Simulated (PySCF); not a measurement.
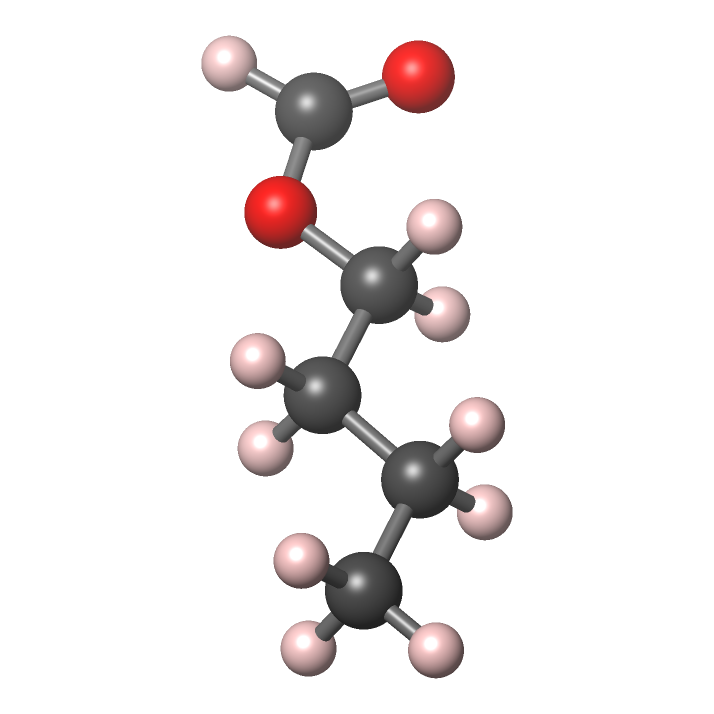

Ball-and-stick drawing of a structure. Colours: carbon dark grey, oxygen red, hydrogen pink.

Computed geometry: PBE0-D3(BJ)/def2-SVP optimisation. No frequency run is at hand to confirm it as a minimum.

**Which formula does it have?**

C5H10O2, 17 atoms: 5 carbon, 10 hydrogen and 2 oxygen.

**Does it have rings?**

It has no ring.

**Count the bonded pairs by element.**

10 C–H, 3 C–C, 3 C–O.

Time and hardware: the PBE0-D3(BJ)/def2-SVP geometry optimisation behind this (17 atoms in its input) took 53 s on one thread (processor not recorded).
